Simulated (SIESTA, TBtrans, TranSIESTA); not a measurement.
# Nb chain with two Al atoms in line (relaxed at zero bias, lead layers held): electron transport, part 2 of 4

Aim: how much does the transmission of Nb chain with two Al atoms in line (relaxed at zero bias, lead layers held) hang on the level of theory, and what does each level cost? The current runs along the third cell vector; the first and last atoms are layers of the leads.

SIESTA 5.4.2, TranSIESTA 5.4.2 and TBtrans 5.4.2; PBE, numerical atomic orbitals (DZP), PseudoDojo norm-conserving files converted to PSML; other levels are named step by step (the session's first sound run).

So far. Step 2 (Relaxation with the leads held): The path lists 8 of the run's 9 geometries; the energy of the last one is missing from the table. From the first geometry to the last the energy changes by -0.903 eV. Step 3 (Bulk run of the lead): SIESTA lists orbital radii in bohr. The longest on the lead's atoms, 7.97 bohr, is 4.22 Å, so two such orbitals overlap up to 8.43 Å; the nearest atoms of layers two apart are 11.75 Å apart.

### 4. The junction at zero bias, case PBE, DZP

This step: PBE, numerical atomic orbitals (DZP), PseudoDojo norm-conserving files converted to PSML; open system by non-equilibrium Green functions (TranSIESTA 5.4.2).

System of this step: Nb chain with two Al atoms in line as built, then relaxed. The cell holds 14 atoms: 12 Nb and 2 Al. Cell: a = 9.000 Å, b = 9.000 Å, c = 32.998 Å, α = 90.0°, β = 90.0°, γ = 90.0°. Regions: left electrode layer, 4 atoms (4 Nb); scattering region, 6 atoms (4 Nb and 2 Al); right electrode layer, 4 atoms (4 Nb). Vacuum lies along a and b. The structure's axis is c.

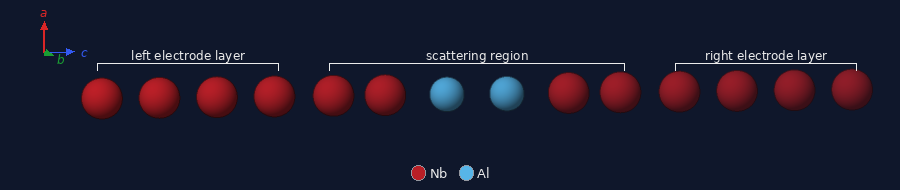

The cell of this step (niobium red, aluminium blue).

Now the junction itself. A periodic cycle gives a start, then the density is found from Green functions with open boundaries, summed on a complex contour that starts below the deepest valence shell.

File DEV.fdf:

```
SystemLabel DEV
NumberOfAtoms 14
NumberOfSpecies 2
%block ChemicalSpeciesLabel
  1 41 Nb
  2 13 Al
%endblock ChemicalSpeciesLabel
LatticeConstant 1.0 Ang
%block LatticeVectors
  9.000000 0.000000 0.000000
  0.000000 9.000000 0.000000
  0.000000 0.000000 32.998200
%endblock LatticeVectors
AtomicCoordinatesFormat Ang
%block AtomicCoordinatesAndAtomicSpecies
  4.500000 4.500000 1.175000 1
  4.500000 4.500000 3.525000 1
  4.500000 4.500000 5.875000 1
  4.500000 4.500000 8.225000 1
  4.500000 4.500000 10.637653 1
  4.500000 4.500000 12.751543 1
  4.500000 4.500000 15.274944 2
  4.500000 4.500000 17.723259 2
  4.500000 4.500000 20.246667 1
  4.500000 4.500000 22.360551 1
  4.500000 4.500000 24.773200 1
  4.500000 4.500000 27.123200 1
  4.500000 4.500000 29.473200 1
  4.500000 4.500000 31.823200 1
%endblock AtomicCoordinatesAndAtomicSpecies
XC.Functional GGA
XC.Authors PBE
PAO.BasisSize DZP
PAO.EnergyShift 0.01 Ry
PAO.SplitNorm 0.15
Mesh.Cutoff 300 Ry
ElectronicTemperature 300 K
Spin non-polarized
MaxSCFIterations 200
SCF.MustConverge true
SCF.DM.Tolerance 0.002
SCF.H.Tolerance 0.03 eV
TS.SCF.DM.Tolerance 0.0001
TS.SCF.H.Tolerance 2.205e-04 Ry
SCF.Mixer.Method Pulay
SCF.Mixer.Weight 0.1
SCF.Mixer.History 10
WriteMullikenPop 1
%block kgrid.MonkhorstPack
  1 0 0 0.0
  0 1 0 0.0
  0 0 5 0.0
%endblock kgrid.MonkhorstPack
%block TS.Elecs
  Left
  Right
%endblock TS.Elecs
%block TS.Elec.Left
  HS ELEC.TSHS
  DM-init bulk
  chemical-potential Left
  semi-inf-direction -A3
  electrode-position 1
  bulk true
  Eta 0.0001 eV
  Out-of-core true
  tbt.Out-of-core false
%endblock TS.Elec.Left
%block TS.Elec.Right
  HS ELEC.TSHS
  DM-init bulk
  chemical-potential Right
  semi-inf-direction +A3
  electrode-position end -1
  bulk true
  Eta 0.0001 eV
  Out-of-core true
  tbt.Out-of-core false
%endblock TS.Elec.Right
%block TS.ChemPots
  Left
  Right
%endblock TS.ChemPots
%block TS.ChemPot.Left
  mu V/2
  contour.eq
    begin
      C-Left
      T-Left
    end
%endblock TS.ChemPot.Left
%block TS.Contour.C-Left
  part circle
  from -80.0 eV + V/2 to -10 kT + V/2
  points 40
  method g-legendre
%endblock TS.Contour.C-Left
%block TS.Contour.T-Left
  part tail
  from prev to inf
  points 10
  method g-fermi
%endblock TS.Contour.T-Left
%block TS.ChemPot.Right
  mu -V/2
  contour.eq
    begin
      C-Right
      T-Right
    end
%endblock TS.ChemPot.Right
%block TS.Contour.C-Right
  part circle
  from -80.0 eV - V/2 to -10 kT - V/2
  points 40
  method g-legendre
%endblock TS.Contour.C-Right
%block TS.Contour.T-Right
  part tail
  from prev to inf
  points 10
  method g-fermi
%endblock TS.Contour.T-Right
TS.Elecs.Neglect.Principal true
TS.Contours.Eq.Pole 2.5 eV
%block TS.Contours.nEq
  neq
%endblock TS.Contours.nEq
%block TS.Contour.nEq.neq
  part line
  from -|V|/2 - 5 kT to |V|/2 + 5 kT
  delta 0.02 eV
  method mid-rule
%endblock TS.Contour.nEq.neq
SaveElectrostaticPotential true
DM.UseSaveDM true
SolutionMethod transiesta
TS.Voltage 0 eV
TS.SCF.dQ.Converge false
TS.Contours.nEq.Eta 0.005 eV
```

Command:

```sh
> OMP_NUM_THREADS=1 mpirun -n 4 siesta DEV.fdf > dzp.scf0.out
```

Log:

```text
[set-up: chosen lines alone; mixer, timer, moment and ruler lines and repeats of a warning are left out throughout]
                           *  WELCOME TO SIESTA  *
reinit: Reading from file DEV.fdf
reinit: System Label: DEV
Semicore shell(s) with  8 electrons included in the valence for Nb
# WARNING: This information might be incomplete!
siesta: System type = chain
initatomlists: Number of atoms, orbitals, and projectors:     14   254   252
redata: Spin configuration                          = none
redata: Mesh Cutoff                                 =   300.0000 Ry
redata: Max. number of SCF Iter                     =      200
Total number of electrons:   162.000000
siesta: k-grid: Number of k-points = 3
ts: Voltage                                         =    0.0000 Volts
ts: Electronic temperature                          =  300.000000 K
ts: Solution method                                 =    BTD
ts:           >> Electrodes <<
ts: >> Left
ts:   Semi-infinite direction for electrode         = negative wrt. E3
ts:   Chemical shift                                =    0.000000 eV
ts:   Electronic temperature                        =  300.000000 K
ts:   Bulk H, S in electrode region                 =    T
ts: >> Right
ts:   Semi-infinite direction for electrode         = positive wrt. E3
ts:   Chemical shift                                =    0.000000 eV
ts:   Electronic temperature                        =  300.000000 K
ts:   Bulk H, S in electrode region                 =    T
ts:            >> Residual contour <<
ts:    Number of poles                              =   16
ts:          >> Equilibrium contour <<
 Left principal cell is perfect!
 Right principal cell is perfect!
Attempting to read DM, EDM from TSDE file... Failed...
Attempting to read DM from file... Failed...
transiesta: Initialization run using siesta
InitMesh: MESH = 96 x 96 x 360 = 3317760
InitMesh: Mesh cutoff (required, used) =   300.000   314.456 Ry
[...]
iscf     Eharris(eV)        E_KS(eV)     FreeEng(eV)     dDmax    Ef(eV) dHmax(eV)
   scf:    1   -19924.456269   -20244.440635   -20244.545118  1.366179 -2.206669 63.954910
   scf:    2   -11811.440127   -17852.669955   -17852.691799  2.269860 -1.008445269.436882
   scf:    3   -21087.007993   -20207.798981   -20207.876035  1.625981 -2.328630 72.450763
   scf:    4   -20377.811304   -20364.756204   -20364.887790  0.865500 -2.408279 23.722896
   scf:    5   -20387.558915   -20381.411570   -20381.552522  0.229667 -2.698762 16.318657
   scf:    6   -20336.538215   -20373.145145   -20373.236616  0.341262 -3.109857 18.019993
   scf:    7   -20391.927743   -20389.036936   -20389.140050  0.225376 -3.130579  8.512594
   scf:    8   -19786.093385   -20196.810478   -20196.884008  0.778237 -3.427376 71.026589
   scf:    9   -20405.996913   -20315.072908   -20315.152825  0.189151 -3.502048 44.396587
   scf:   10   -20372.602721   -20345.797085   -20345.901783  0.130152 -3.532879 34.547879
   scf:   11   -20372.457805   -20360.095130   -20360.214152  0.112459 -3.582906 30.016743
   scf:   12   -20280.319037   -20372.078908   -20372.199153  0.583288 -3.649940 23.682809
[... 120 further cycles ...]
ts-scf:  105   -26043.323347   -26043.283363   -26043.283363  0.001436 -3.540574  0.115924
ts-q:         D        E1        C1        E2        C2         dQ
ts-q:    57.796    50.904     0.613    50.904     0.606 -0.806E-01
ts-scf:  106   -26043.319939   -26043.301849   -26043.301849  0.001154 -3.540574  0.082491
ts-q:    57.799    50.904     0.609    50.904     0.604 -0.841E-01
ts-scf:  107   -26043.067551   -26043.185093   -26043.185093  0.001999 -3.540574  0.072619
ts-q:    57.804    50.904     0.607    50.904     0.602 -0.829E-01
ts-scf:  108   -26043.124016   -26043.154474   -26043.154474  0.001273 -3.540574  0.039098
ts-q:    57.801    50.904     0.608    50.904     0.605 -0.815E-01
ts-scf:  109   -26043.342800   -26043.248527   -26043.248527  0.003038 -3.540574  0.036733
ts-q:    57.801    50.904     0.607    50.904     0.607 -0.808E-01
ts-scf:  110   -26043.278398   -26043.263415   -26043.263415  0.001403 -3.540574  0.006298
ts-q:    57.802    50.904     0.607    50.904     0.607 -0.799E-01
ts-scf:  111   -26043.206981   -26043.235120   -26043.235120  0.001436 -3.540574  0.005076
ts-q:    57.801    50.904     0.607    50.904     0.607 -0.801E-01
ts-scf:  112   -26043.236209   -26043.235680   -26043.235680  0.000482 -3.540574  0.003678
ts-q:    57.801    50.904     0.607    50.904     0.607 -0.803E-01
ts-scf:  113   -26043.235161   -26043.235443   -26043.235443  0.000489 -3.540574  0.003094
ts-q:    57.801    50.904     0.607    50.904     0.607 -0.803E-01
ts-scf:  114   -26043.242771   -26043.239100   -26043.239100  0.000326 -3.540574  0.001686
ts-q:    57.802    50.904     0.607    50.904     0.607 -0.803E-01
ts-scf:  115   -26043.225084   -26043.232101   -26043.232101  0.000116 -3.540574  0.001392
ts-q:    57.802    50.904     0.607    50.904     0.607 -0.802E-01
ts-scf:  116   -26043.230949   -26043.231509   -26043.231509  0.000060 -3.540574  0.001257
SCF Convergence by DM+H criterion
max |DM_out - DM_in|         :     0.0000598934
max |H_out - H_in|      (eV) :     0.0012572367
     Q(TS) - Q(dev)          :    -0.0801756382
SCF cycle converged after 116 iterations
[...]
siesta: E_KS(eV) =           -20385.4501
[...]
Max   12.584654    constrained
[...]
Max   12.584654    constrained
[...]
transiesta: Charge distribution, target =    162.00000
Total charge                  [Q]  :    161.91982
Device                        [D]  :     57.80167
Left                          [E1] :    50.90426
Left                 / device [C1] :     0.60691
Right                         [E2] :    50.90426
Right                / device [C2] :     0.60699
Other                         [O]  :      1.09574
Excess charge                [dQ]  : -8.01756E-02
[...]
siesta: Final energy (eV):
siesta:  Band Struct. =   -4215.886449
siesta:       Kinetic =    6093.462041
siesta:       Hartree =   15276.221257
siesta:         Edftu =       0.000000
siesta:       Eso     =       0.000000
siesta:    Ext. field =       0.000000
siesta:         Exch. =   -4012.976230
siesta:         Corr. =    -288.302429
siesta:     Bulk bias =       0.000000
siesta:   Exch.-corr. =   -4301.278659
siesta:  Ion-electron =  -37609.122047
siesta:       Ion-ion =     155.267342
siesta:       Ekinion =       0.000000
siesta: D3 dispersion =       0.000000
siesta:         Total =  -20385.450065
ts:         E-dN  =       0.000000
ts:     Band Stru =   -1435.379659
ts:       Kinetic =    2094.519554
ts:      Ion-elec =  -39267.961004
ts:         Total =  -26043.231509
siesta:         Fermi =      -3.540574
siesta: Atomic forces (eV/Ang):
siesta:      1    0.000000   -0.000000    0.024919
siesta:      2   -0.000000   -0.000000    0.045722
siesta:      3    0.000000    0.000000   -1.054848
siesta:      4   -0.000000   -0.000000  -12.503412
siesta:      5   -0.000000   -0.000000   12.584654
siesta:      6    0.000000   -0.000000   -0.460309
siesta:      7    0.000000   -0.000000   -0.084734
siesta:      8   -0.000000   -0.000000    0.084666
siesta:      9   -0.000000    0.000000    0.459160
siesta:     10   -0.000000   -0.000000  -12.582546
siesta:     11    0.000000   -0.000000   12.502801
siesta:     12   -0.000000   -0.000000    1.054367
siesta:     13   -0.000000   -0.000000   -0.045606
siesta:     14   -0.000000   -0.000000   -0.024788
siesta: ----------------------------------------
siesta:    Tot   -0.000000   -0.000000    0.000045
[...]
WARNING: BASIS_ENTHALPY and BASIS_HARRIS_ENTHALPY files are deprecated. They will be removed in future releases.
[...]
Mulliken Atomic Populations:
Atom #   charge [q] valence [e]  Species
     1    -0.000000   13.000000  Nb
     2    -0.000040   13.000040  Nb
     3     0.012610   12.987390  Nb
     4     0.231848   12.768152  Nb
     5    -0.365960   13.365960  Nb
     6     0.076408   12.923592  Nb
     7     0.085300    2.914700  Al
     8     0.085221    2.914779  Al
     9     0.076387   12.923613  Nb
    10    -0.365976   13.365976  Nb
    11     0.231821   12.768179  Nb
    12     0.012597   12.987403  Nb
    13    -0.000040   13.000040  Nb
    14     0.000000   13.000000  Nb
--------------------
 Total     0.080176
[...]
dhscf: Vacuum level (max, mean) =   -0.036044   -0.096095 eV
[...]
Job completed
Job completed
```

Wall time 2.2 min (4 MPI ranks of Arm Neoverse V2, shared host); peak memory 1.2 GiB.

This step gave:

| Item | Value |
| --- | --- |
| orbitals | 254 |
| excess charge of the open region | -0.0802 e |

The open region is not held to a fixed charge; it ends 0.080 electron under neutrality, which can shift levels. The largest force on an atom between the electrode layers and over 3 Å from them is 0.46 eV/Å.

### 5. Transmission at zero bias, case PBE, DZP

This step: PBE, numerical atomic orbitals (DZP), PseudoDojo norm-conserving files converted to PSML; open system by non-equilibrium Green functions (TBtrans 5.4.2).

With the Hamiltonian fixed, the transmission follows on an energy grid along the real axis; no further self-consistency is needed.

File TBT.fdf:

```
TS.Voltage 0 eV
%block TBT.k
  1 0 0 0.0
  0 1 0 0.0
  0 0 1 0.0
%endblock TBT.k
%block TBT.Contour.line
  from -2.0125 eV to 2.0125 eV
  delta 0.025 eV
  method mid-rule
%endblock TBT.Contour.line
TBT.T.Bulk true
TBT.DOS.Gf true
TBT.T.Eig 3
TBT.Elecs.Eta 0.0001 eV
TBT.DOS.A true
TBT.Current.Orb true
%include DEV.fdf
```

Command:

```sh
> OMP_NUM_THREADS=1 mpirun -n 4 tbtrans TBT.fdf > dzp.tbt0.out
```

Log:

```text
[set-up: chosen lines alone; mixer, timer, moment and ruler lines and repeats of a warning are left out throughout]
                           *  WELCOME TO TBtrans  *
reinit: Reading from file TBT.fdf
reinit: System Label: DEV
tbt: Number of transport k-points = 1
tbt: Electronic temperature (reference)             =  300.0000 K
tbt: No applied bias
tbt:           >> Electrodes <<
tbt: >> Left
tbt:   Chemical shift                               =    0.000000 eV
tbt:   Electronic temperature                       =  300.000000 K
tbt:   Electrode self-energy imaginary Eta          =  0.1000E-03 eV
tbt: >> Right
tbt:   Chemical shift                               =    0.000000 eV
tbt:   Electronic temperature                       =  300.000000 K
tbt:   Electrode self-energy imaginary Eta          =  0.1000E-03 eV
ts:              >> TBtrans contour <<
 Left principal cell is perfect!
 Right principal cell is perfect!
Region (6): [A]-device
  [ 5 -- 10 ]
  [ 1 -- 4 ]
  [ 5 -- 8 ]
  [ 11 -- 14 ]
  [ 7 -- 10 ]
Region (3): [TRI] device region
tbt: [memory] sum of electrode and sparse: 1.264 MB
tbt: Estimated file size of DEV.TBT.nc: 4.894 MB
[...]
Currents (ensure entire Fermi function window):
Left -> Right, V [V] / I [A]:  0.00000     V /  0.00000     A
Left -> Right, V [V] / P [W]:  0.00000     V /  0.00000     W
```

The job ended after 2.6 s (4 MPI ranks; peak memory 0.19 GiB).

Numbers from this step:

```yaml
transmission_at_the_fermi_level: 1.822
open_channels_of_the_lead: 5.997
conductance: 1.780 G₀
thermopower: -24.21 μV/K
```

One spin. The transmission by energy, zero at the Fermi level:

```csv
energy (eV),transmission
-2.000,0.537
-1.800,0.541
-1.600,0.481
-1.400,0.611
-1.200,0.854
-1.000,1.01
-0.800,0.840
-0.600,0.588
-0.400,0.482
-0.200,0.682
0.000,1.82
0.100,2.20
0.200,1.83
0.400,1.15
0.600,0.949
0.800,0.959
1.000,1.12
1.200,1.47
1.400,2.05
1.525,2.32
1.600,1.95
1.800,0.453
2.000,0.568
```

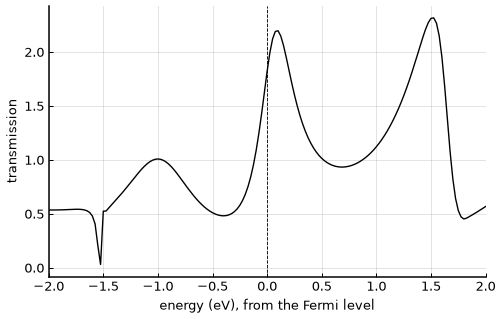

Transmission, plotted against energy.

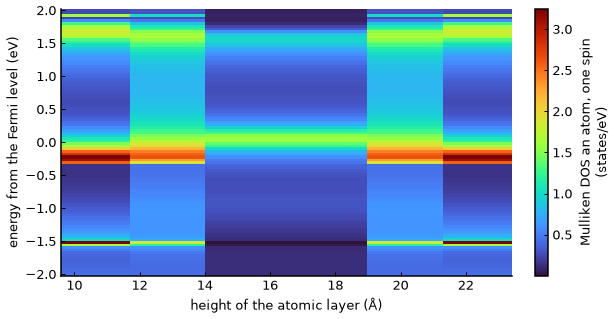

Mulliken DOS an atom, one spin over height of the atomic layer and energy from the Fermi level.

One spin. Open channels of the lead against energy, zero at the Fermi level:

```csv
energy (eV),open channels of the lead
-2.000,3.00
-1.800,3.00
-1.600,3.00
-1.400,4.00
-1.200,4.00
-1.000,4.00
-0.800,4.00
-0.600,4.00
-0.400,4.00
-0.200,6.00
0.000,6.00
0.200,6.00
0.400,6.00
0.600,6.00
0.800,6.00
1.000,6.00
1.200,6.00
1.400,6.00
1.600,6.00
1.800,5.98
2.000,2.00
```

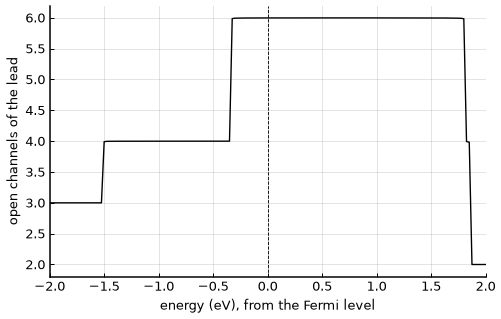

Open channels of the lead, plotted against energy.

The density of states, device has structure finer than the step of the table below, so its rows give means over 0.2 eV, whole bins alone (the curve runs from -2 to 2 eV). Peaks (eV: height): -1.52: 10.1, -0.23: 12.9, 1.62: 8.55, 1.93: 5.43.

One spin; device region. The density of states, device by energy, zero at the Fermi level; means over each step:

```csv
energy (eV),"density of states, device (states/eV)"
-1.8,1.86
-1.6,3.91
-1.4,3.13
-1.2,2.63
-1.0,2.47
-0.8,2.13
-0.6,1.84
-0.4,2.87
-0.2,11.9
0.0,9.16
0.2,5.85
0.4,3.56
0.6,2.84
0.8,2.75
1.0,3.03
1.2,3.73
1.4,5.37
1.6,7.96
1.8,4.18
```

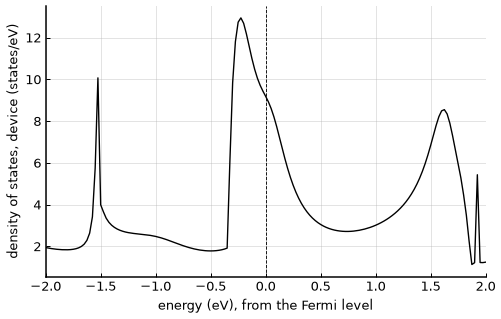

Density of states, device, plotted against energy.

Eigenchannel transmission against energy, zero at the Fermi level:

```csv
energy (eV),channel 1,channel 2,channel 3
-2.000,0.536,4.5e-4,4.5e-4
-1.500,0.523,0.00115,0.00115
-1.000,1.000,0.00459,0.00459
-0.500,0.443,0.0342,0.0342
0.000,0.803,0.803,0.217
0.500,0.419,0.419,0.177
1.000,0.458,0.458,0.206
1.500,0.998,0.998,0.316
2.000,0.568,9.1e-5,1.8e-9
```

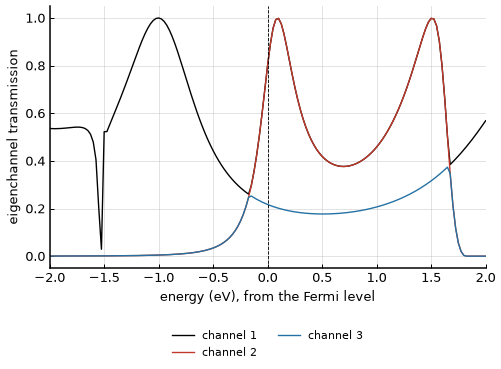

Eigenchannel transmission against energy.

The conductance is 1.78 G0. The largest eigenchannels at the Fermi level pass 0.80, 0.80 and 0.22. By hand: With G0 = 2e²/h = 77.48 µS, G = 1.78 × 77.48 µS = 138 µS, a resistance of 7.25 kΩ. Mott's formula S = −(π²k²T/3e) d ln T/dE has the factor 7.33 µV/K × eV at 300 K; T(−0.05 eV) = 1.433 and T(+0.05 eV) = 2.122 give a slope of 3.93 per eV and S ≈ -28.8 µV/K, against -24.2 from the full integral. The shot noise follows from the channels: F = ΣT(1 − T)/ΣT = 0.487 / 1.82 = 0.27.

### 6. Self-consistent junction, 0 V, case periodic cell

This step: PBE, numerical atomic orbitals (DZP), PseudoDojo norm-conserving files converted to PSML; periodic run of the junction (SIESTA 5.4.2).

Changed here: periodic cell. A periodic run needs no contour and no self-energies in its cycle; at zero bias it agrees with the open one where the leads screen well.

Edit DEV.fdf of step 4 so:

```diff
@@ -40,6 +40,4 @@
 SCF.MustConverge true
-SCF.DM.Tolerance 0.002
-SCF.H.Tolerance 0.03 eV
-TS.SCF.DM.Tolerance 0.0001
-TS.SCF.H.Tolerance 2.205e-04 Ry
+SCF.DM.Tolerance 0.0001
+SCF.H.Tolerance 0.001 eV
 SCF.Mixer.Method Pulay
@@ -136,5 +134,3 @@
 DM.UseSaveDM true
-SolutionMethod transiesta
-TS.Voltage 0 eV
-TS.SCF.dQ.Converge false
-TS.Contours.nEq.Eta 0.005 eV
+SolutionMethod diagon
+TS.HS.Save true
```

Command:

```sh
> OMP_NUM_THREADS=1 mpirun -n 4 siesta DEV.fdf > periodic.scf0.out
```

Log:

```text
[...]
initatomlists: Number of atoms, orbitals, and projectors:     14   254   252
siesta: k-grid: Number of k-points = 3
Attempting to read DM from file... Failed...
InitMesh: MESH = 96 x 96 x 360 = 3317760
[...]
iscf     Eharris(eV)        E_KS(eV)     FreeEng(eV)     dDmax    Ef(eV) dHmax(eV)
[...]
scf:   30   -20393.301565   -20393.301575   -20393.420340  0.000095 -3.437257  0.005452
   scf:   31   -20393.301575   -20393.301576   -20393.420340  0.000092 -3.437034  0.003996
   scf:   32   -20393.301565   -20393.301571   -20393.420341  0.000086 -3.437028  0.002061
   scf:   33   -20393.301567   -20393.301569   -20393.420342  0.000067 -3.437040  0.000661
[...]
SCF Convergence by DM+H criterion
max |DM_out - DM_in|         :     0.0000670383
max |H_out - H_in|      (eV) :     0.0006606083
SCF cycle converged after 33 iterations
siesta:         Total =  -20393.301569
siesta:         Fermi =      -3.437040
dhscf: Vacuum level (max, mean) =    0.094641    0.074376 eV
Job completed
```

Elapsed: 34 s, on 4 MPI ranks; peak memory 1.3 GiB.

Counted from each run's Fermi level, the end layer's on-site energies lie 0.0021 eV from those of the bulk electrode, a small step on average.

[end of part 2 of 4]

[Logs are printed without paths, hosts, clocks, repeated set-up lines and the standing remarks that a program may print on its own settings, such as how far it seeks lower states.]

[Hosts, paths, dates, database ids (printed as entryN), source tags and the programs' standing remarks are cut or masked in the printed files.]

[The hand estimate by Mott's formula is printed only where it lies within 25 % of the full integral.]
